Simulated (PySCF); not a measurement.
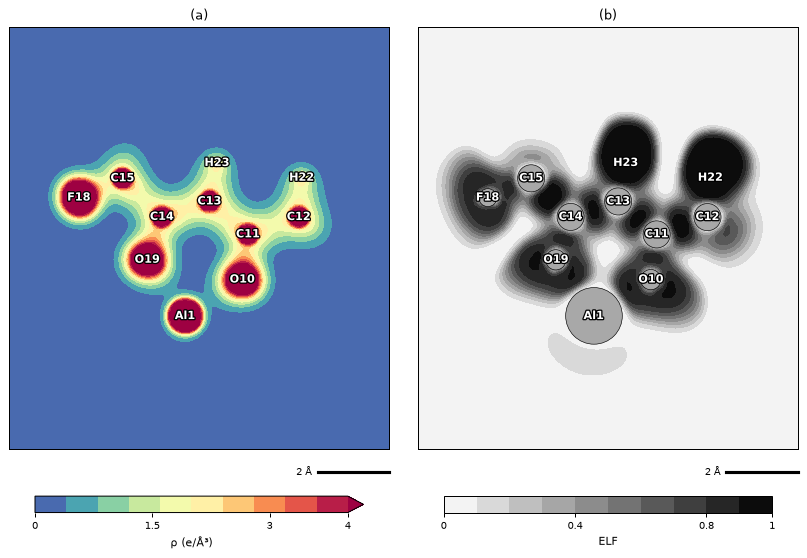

Figure. C₇H₁₀AlF₃O₂ (AlMe2(tfac)). (a) electron density; (b) ELF on the plane of atoms C11, C13 and H23. Grey discs cover the atomic cores in the ELF map.

Geometry: PBE0-D3(BJ)/def2-SVP.

Method: PBE0/pcSseg-1 Al:pcSseg-2, SCF density, gas phase, non-relativistic in PySCF 2.14.0.

Input

```
{"job": {"kind": "nmr", "xc": "PBE0", "basis": {"default": "pcSseg-1", "Al": "pcSseg-2"}}, "charge": 0, "multiplicity": 1}
Al     1.244945     0.014944     0.871154
C      0.968139    -0.026882     2.804547
H     -0.091095     0.106250     3.081053
H      1.542739     0.759318     3.322433
H      1.294788    -0.991088     3.230573
C      2.996486     0.039770     0.007902
H      2.928855    -0.073144    -1.087043
H      3.643386    -0.773080     0.379168
H      3.531766     0.984445     0.204795
O      0.165946     1.346732     0.110642
C     -0.874082     1.240383    -0.607844
C     -1.509524     2.520551    -1.040298
C     -1.420571    -0.000144    -0.994303
C     -0.835324    -1.202198    -0.609283
C     -1.504961    -2.502162    -1.079908
F     -1.527302    -2.553307    -2.413019
F     -2.767693    -2.545497    -0.651519
F     -0.869549    -3.565208    -0.627177
O      0.198989    -1.352164     0.097134
H     -0.782631     3.092141    -1.638456
H     -1.732626     3.126572    -0.149024
H     -2.424461     2.366016    -1.623832
H     -2.318960    -0.022599    -1.609466
```

Launched as:

```sh
OMP_NUM_THREADS=2 python probes_run.py task.json out
```

### What do the fields say about this system?

The plane passes through Al, O, C, F and H nuclei. C–O (1.26 Å): the density is about 2.9 e/Å³ at the midpoint; the ELF peaks at about 0.85 between the atoms: a short, strongly polar bond. C–F (1.32 Å): the density is about 2.5 e/Å³ at the midpoint; the ELF peaks at about 0.85 between the atoms: a shared but strongly polarised pair. C–C (1.39 Å): ρ is about 2.1 e/Å³ halfway; the ELF peaks at about 0.95 between the atoms; a covalent bond. Al–O (1.88 Å): the density is about 0.59 e/Å³ at the midpoint; the ELF peaks at about 0.90 in the valence shell of O, 0.6 Å from its nucleus, and is about 0.55 at the midpoint. C–H (1.09 Å): ρ at the midpoint is about 2 e/Å³; the ELF climbs to about 1 towards the hydrogen, as it does in any bond to H (a covalent bond by its length). The ELF also peaks beside O10, O19 and F18, away from the bonds: lone-pair regions.

Timing: a run of the PBE0/pcSseg-1 Al:pcSseg-2 NMR shielding calculation behind this (23 atoms in its input) took 71 s on 2 threads of Intel Xeon Platinum 8488C, with a peak memory of 2.4 GiB. The host was shared, so the time is rough.
